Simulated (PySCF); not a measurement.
```xyz
17

B    -1.4732    1.8298    0.1381
Si   -1.8543    0.2265   -0.9228
N    -0.4548   -0.8360   -0.6965
B     0.6881   -0.6056    0.0575
C     1.8514   -1.6848    0.1713
C     0.8265    0.7711    0.8362
H    -1.9840    1.9811    1.1889
H    -1.1130    2.8200   -0.3886
H    -1.9596    0.3328   -2.3966
H    -2.9973   -0.6400   -0.5519
H    -0.5142   -1.7183   -1.1838
H     1.7443   -2.5057   -0.5346
H     1.8687   -2.1200    1.1697
H     2.8322   -1.2403    0.0139
H     0.9362    0.6396    1.9114
H    -0.0776    1.3989    0.6852
H     1.6735    1.3630    0.4926
```

Geometry: GFN2-xTB.

All numbers below come from PySCF 2.14.0, PBE0/pcSseg-1, SCF density, gas phase, non-relativistic.

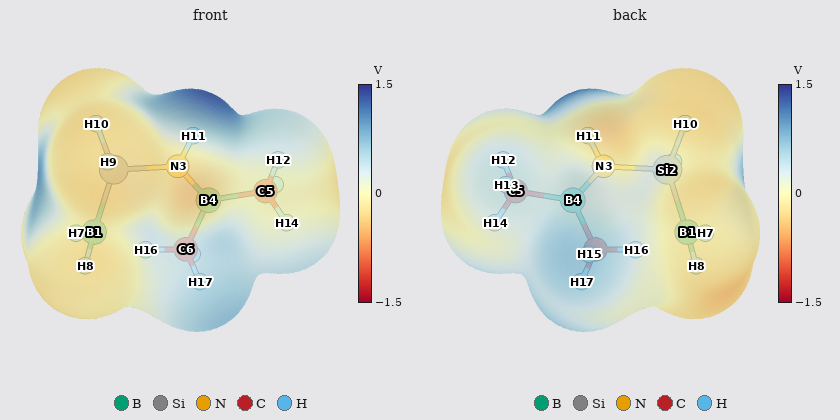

C2H11B2NSi (SMILES B[SiH2]NB(C)C). The molecular electrostatic potential painted on the density surface at 0.001 e/bohr³, seen from the front and from behind; red is negative and blue positive.

Question: Describe the electrostatic potential map.

Answer: The most negative region (about −0.4 V, or −9 kcal/mol for a unit charge) lies over N3, the most positive (about +1.3 V, or +30 kcal/mol for a unit charge) over H11.

Question: What dipole moment does the calculation give?

Answer: Its dipole moment is 1.17 D.

The PBE0/pcSseg-1 NMR shielding run behind this (17 atoms in its input) took 51 s (wall time) on one thread of Arm Neoverse N1, with a peak memory of 0.75 GiB. The host was shared with other jobs.
